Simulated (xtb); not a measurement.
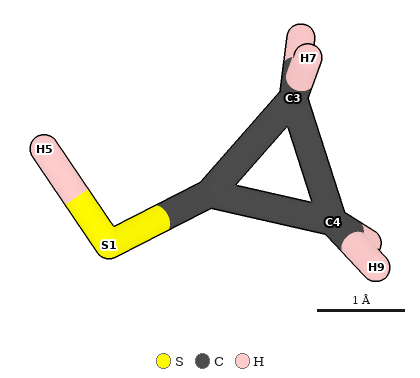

Figure 1. The structure as given in the input (stick view, seen at a tilt; atoms are numbered from 1 in the order of the input). Bond lengths as drawn: C–C 1.47 to 1.52 Å, C–H 1.08 Å, C–S 1.72 Å and H–S 1.34 Å.

## C$_{3}$H$_{5}$S (charge −1): geometry relaxation (part 1 of 5)

The run: geometry relaxation of C$_{3}$H$_{5}$S, charge −1. Method and program: GFN1-xTB (xtb 6.7.1).

The geometry comes from this level: GFN2-xTB.

**Input file (struc.xyz)**
```
9
start
S     -1.43050000     1.18155000    -1.06935000
C     -0.36699000    -0.08553000    -0.59458000
C      0.88840000    -0.03640000     0.17723000
C     -0.31515000    -0.80921000     0.68275000
H     -0.55882000     1.79687000    -1.87818000
H      1.73312000    -0.60419000    -0.18844000
H      1.17490000     0.88116000     0.67808000
H     -0.26236000    -1.88898000     0.65283000
H     -0.86260000    -0.43526000     1.53966000
```

**File xtb.inp**
```
$chrg -1
$spin 0
$end
```

Command:
```bash
xtb struc.xyz --input xtb.inp --gfn 1 --opt vtight > run.log
```

**Log**
```
* xtb version 6.7.1
   ID    Z sym.   atoms
    1   16 S      1
    2    6 C      2-4
    3    1 H      5-9

           -------------------------------------------------
          |                Calculation Setup                |
           -------------------------------------------------

          program call               : xtb struc.xyz --input xtb.inp --gfn 1 --opt vtight
          coordinate file            : struc.xyz
          omp threads                :                     1

           -------------------------------------------------
          |                 G F N 1 - x T B                 |
           -------------------------------------------------

      * Hamiltonian:
        H0-scaling (s, p, d)           1.850000    2.250000    2.000000
        zeta-weighting                 0.000000
      * Dispersion:
        s8                             2.400000
        a1                             0.630000
        a2                             5.000000
        s9                             0.000000
      * Repulsion:
        kExp                           1.500000
        rExp                           1.000000
      * Coulomb:
        alpha                          2.000000
        third order                    atomic
        anisotropic                    false
      * Halogen bond correction:
        rad-scale                      1.300000
        damping                        0.440000

          ...................................................
          :                      SETUP                      :
          :.................................................:
          :  # basis functions                  32          :
          :  # atomic orbitals                  31          :
          :  # shells                           19          :
          :  # electrons                        24          :
          :  # halogen bonds                     0          :
          :  max. iterations                   250          :
          :  Hamiltonian                  GFN1-xTB          :
          :  restarted?                      false          :
          :  GBSA solvation                  false          :
          :  PC potential                    false          :
          :  electronic temp.          300.0000000     K    :
          :  accuracy                    1.0000000          :
          :  -> integral cutoff          0.2500000E+02      :
          :  -> integral neglect         0.1000000E-07      :
          :  -> SCF convergence          0.1000000E-05 Eh   :
          :  -> wf. convergence          0.2000000E-04 e    :
          :  Broyden damping             0.4000000          :
          :  net charge                         -1          :
          :  unpaired electrons                  0          :
          ...................................................

 iter      E             dE          RMSdq      gap      omega  full diag
   1    -12.9467171 -0.129467E+02  0.881E+00    3.88       0.0  T
   2    -12.9573277 -0.106106E-01  0.520E+00    4.00       1.0  T
   3    -12.9581195 -0.791711E-03  0.584E-01    3.83       1.0  T
   4    -12.9586293 -0.509816E-03  0.353E-02    3.87       1.0  T
   5    -12.9586332 -0.394826E-05  0.105E-02    3.87       3.2  T
   6    -12.9586336 -0.374839E-06  0.111E-03    3.88      30.1  T
   7    -12.9586336 -0.574381E-08  0.199E-04    3.88     167.7  T
   8    -12.9586336 -0.118485E-09  0.323E-05    3.88    1031.2  T

   *** convergence criteria satisfied after 8 iterations ***

         #    Occupation            Energy/Eh            Energy/eV
      -------------------------------------------------------------
         1        2.0000           -0.5945938             -16.1797
       ...           ...                  ...                  ...
         6        2.0000           -0.2882916              -7.8448
         7        2.0000           -0.2627899              -7.1509
         8        2.0000           -0.2595943              -7.0639
         9        2.0000           -0.2029269              -5.5219
        10        2.0000           -0.1888933              -5.1400
        11        2.0000           -0.1654576              -4.5023
        12        2.0000           -0.0511561              -1.3920 (HOMO)
        13                          0.0914299               2.4879 (LUMO)
        14                          0.1038471               2.8258
        15                          0.1149930               3.1291
        16                          0.1255533               3.4165
        17                          0.1394271               3.7940
       ...                                ...                  ...
        31                          0.7785287              21.1848
      -------------------------------------------------------------
                  HL-Gap            0.1425860 Eh            3.8800 eV
             Fermi-level            0.0201369 Eh            0.5480 eV

 SCC (total)                   0 d,  0 h,  0 min,  0.008 sec
 SCC setup                      ...        0 min,  0.000 sec (  1.173%)
 Dispersion                     ...        0 min,  0.000 sec (  0.458%)
 classical contributions        ...        0 min,  0.000 sec (  0.116%)
 integral evaluation            ...        0 min,  0.002 sec ( 23.174%)
 iterations                     ...        0 min,  0.002 sec ( 28.954%)
 molecular gradient             ...        0 min,  0.004 sec ( 43.893%)
 printout                       ...        0 min,  0.000 sec (  2.052%)

         :::::::::::::::::::::::::::::::::::::::::::::::::::::
         ::                     SUMMARY                     ::
         :::::::::::::::::::::::::::::::::::::::::::::::::::::
         :: total energy             -12.816992141799 Eh    ::
         :: gradient norm              0.099969529668 Eh/a0 ::
         :: HOMO-LUMO gap              3.879963180959 eV    ::
         ::.................................................::
         :: SCC energy               -12.958633601963 Eh    ::
         :: -> electrostatic           0.131259323592 Eh    ::
         :: repulsion energy           0.144399982343 Eh    ::
         :: dispersion energy         -0.002758522178 Eh    ::
         :: halogen bond corr.         0.000000000000 Eh    ::
         :: add. restraining           0.000000000000 Eh    ::
         :: total charge              -1.000000000000 e     ::
         :::::::::::::::::::::::::::::::::::::::::::::::::::::

      -----------------------------------------------------------
     |                   =====================                   |
     |                        A N C O P T                        |
     |                   =====================                   |
     |               Approximate Normal Coordinate               |
     |                Rational Function Optimizer                |
      -----------------------------------------------------------

          ...................................................
          :                      SETUP                      :
          :.................................................:
          :   optimization level         verytight          :
          :   max. optcycles                   200          :
          :   ANC micro-cycles                  20          :
          :   degrees of freedom                21          :
          :.................................................:
          :   RF solver                   davidson          :
          :   write xtbopt.log                true          :
          :   linear?                        false          :
          :   energy convergence         0.1000000E-06 Eh   :
          :   grad. convergence          0.2000000E-03 Eh/α :
          :   maximum RF displ.          1.0000000          :
          :   Hlow (freq-cutoff)         0.1000000E-01      :
          :   Hmax (freq-cutoff)         5.0000000          :
          :   S6 in model hess.         20.0000000          :
          ...................................................

generating ANC from exact Hessian ...
Using Lindh-Hessian (1995)
 Shifting diagonal of input Hessian by    3.4383997799685324E-003
 Lowest  eigenvalues of input Hessian
    0.000000    0.000000    0.000000    0.000000    0.000000    0.000000
    0.010000    0.020726    0.037750    0.040564    0.044632    0.055808
    0.059482    0.143819    0.168238    0.187380    0.214003    0.223484
 Highest eigenvalues
    0.826231    1.146181    1.211207    1.274657    1.314483    1.856431

........................................................................
.............................. CYCLE    1 ..............................
........................................................................

 iter      E             dE          RMSdq      gap      omega  full diag
   1    -12.9586336 -0.129586E+02  0.748E-06    3.88       0.0  T
   2    -12.9586336 -0.994760E-13  0.425E-06    3.88    7839.5  T
   3    -12.9586336 -0.177636E-14  0.743E-07    3.88   44842.7  T
     SCC iter.                  ...        0 min,  0.001 sec
     gradient                   ...        0 min,  0.004 sec
 * total energy  :   -12.8169921 Eh     change       -0.4201084E-11 Eh
   gradient norm :     0.0999695 Eh/α   predicted     0.0000000E+00 (-100.00%)
   displ. norm   :     0.3033562 α      lambda       -0.1999221E-01
   maximum displ.:     0.2141968 α      in ANC's #7, #11, #15, ...

........................................................................
.............................. CYCLE    2 ..............................
........................................................................

 iter      E             dE          RMSdq      gap      omega  full diag
   1    -12.9573310 -0.129573E+02  0.492E-01    4.36       0.0  T
   2    -12.9573318 -0.776501E-06  0.296E-01    4.36       1.0  T
   3    -12.9573318 -0.552997E-07  0.284E-03    4.36      11.7  T
   4    -12.9573318 -0.326303E-07  0.597E-04    4.36      55.9  T
   5    -12.9573319 -0.159344E-08  0.495E-05    4.36     672.9  T
   6    -12.9573319 -0.522071E-11  0.185E-05    4.36    1797.9  T
     SCC iter.                  ...        0 min,  0.001 sec
     gradient                   ...        0 min,  0.004 sec
 * total energy  :   -12.8318937 Eh     change       -0.1490157E-01 Eh
   gradient norm :     0.0449568 Eh/α   predicted    -0.1091599E-01 ( -26.75%)
   displ. norm   :     0.4153927 α      lambda       -0.1101408E-01
   maximum displ.:     0.2583817 α      in ANC's #7, #3, #6, ...

........................................................................
.............................. CYCLE    3 ..............................
........................................................................

 iter      E             dE          RMSdq      gap      omega  full diag
   1    -12.9494721 -0.129495E+02  0.504E-01    4.61       0.0  T
   2    -12.9494927 -0.205642E-04  0.308E-01    4.63       1.0  T
   3    -12.9494937 -0.101123E-05  0.102E-02    4.64       3.3  T
   4    -12.9494945 -0.803330E-06  0.299E-03    4.63      11.2  T
   5    -12.9494945 -0.385889E-07  0.261E-04    4.63     127.6  T
   6    -12.9494945 -0.263217E-09  0.192E-05    4.63    1732.2  T
   7    -12.9494945 -0.118661E-11  0.703E-06    4.63    4742.6  T
     SCC iter.                  ...        0 min,  0.002 sec
     gradient                   ...        0 min,  0.004 sec
 * total energy  :   -12.8366244 Eh     change       -0.4730726E-02 Eh
   gradient norm :     0.0263391 Eh/α   predicted    -0.6457286E-02 (  36.50%)
   displ. norm   :     0.2296675 α      lambda       -0.1897129E-02
   maximum displ.:     0.1963246 α      in ANC's #1, #2, #3, ...

........................................................................
.............................. CYCLE    4 ..............................
........................................................................

 iter      E             dE          RMSdq      gap      omega  full diag
   1    -12.9542521 -0.129543E+02  0.976E-02    4.74       0.0  T
   2    -12.9542647 -0.125881E-04  0.444E-02    4.74       1.0  T
   3    -12.9542658 -0.112325E-05  0.102E-02    4.73       3.3  T
   4    -12.9542658 -0.378847E-07  0.168E-03    4.73      19.8  T
   5    -12.9542658 -0.760894E-08  0.280E-04    4.73     118.9  T
   6    -12.9542658 -0.375552E-09  0.365E-05    4.73     912.5  T
   7    -12.9542658 -0.310862E-11  0.263E-06    4.73   12680.5  T
     SCC iter.                  ...        0 min,  0.002 sec
     gradient                   ...        0 min,  0.004 sec
 * total energy  :   -12.8375479 Eh     change       -0.9234779E-03 Eh
   gradient norm :     0.0097898 Eh/α   predicted    -0.9986010E-03 (   8.13%)
   displ. norm   :     0.1211554 α      lambda       -0.6534943E-03
   maximum displ.:     0.0924369 α      in ANC's #3, #1, #2, ...

........................................................................
.............................. CYCLE    5 ..............................
........................................................................

 iter      E             dE          RMSdq      gap      omega  full diag
   1    -12.9574743 -0.129575E+02  0.510E-02    4.69       0.0  T
   2    -12.9574770 -0.278367E-05  0.235E-02    4.69       1.4  T
   3    -12.9574773 -0.209635E-06  0.692E-03    4.69       4.8  T
   4    -12.9574773 -0.213784E-08  0.966E-04    4.69      34.5  T
   5    -12.9574773 -0.365016E-08  0.161E-04    4.69     207.1  T
   6    -12.9574773 -0.560441E-10  0.128E-05    4.69    2605.9  T
     SCC iter.                  ...        0 min,  0.001 sec
     gradient                   ...        0 min,  0.004 sec
 * total energy  :   -12.8379570 Eh     change       -0.4091153E-03 Eh
   gradient norm :     0.0065050 Eh/α   predicted    -0.3315423E-03 ( -18.96%)
   displ. norm   :     0.1040119 α      lambda       -0.2856424E-03
   maximum displ.:     0.0730241 α      in ANC's #3, #7, #2, ...

........................................................................
.............................. CYCLE    6 ..............................
........................................................................

 iter      E             dE          RMSdq      gap      omega  full diag
   1    -12.9582909 -0.129583E+02  0.354E-02    4.70       0.0  T
   2    -12.9582921 -0.120852E-05  0.212E-02    4.70       1.6  T
   3    -12.9582922 -0.770037E-07  0.576E-03    4.70       5.8  T
   4    -12.9582922 -0.436884E-08  0.600E-04    4.70      55.5  T
   5    -12.9582922 -0.136830E-08  0.107E-04    4.70     310.4  T
   6    -12.9582922 -0.229079E-10  0.670E-06    4.70    4976.2  T
     SCC iter.                  ...        0 min,  0.001 sec
     gradient                   ...        0 min,  0.004 sec
 * total energy  :   -12.8381396 Eh     change       -0.1826072E-03 Eh
   gradient norm :     0.0087635 Eh/α   predicted    -0.1443679E-03 ( -20.94%)
   displ. norm   :     0.0647892 α      lambda       -0.1429991E-03
   maximum displ.:     0.0413393 α      in ANC's #1, #2, #3, ...
```

Cost: the xtb run behind this (9 atoms in its input) took 0.24 s of wall time on one thread of Arm Neoverse N1. The host was shared, so the time is rough.
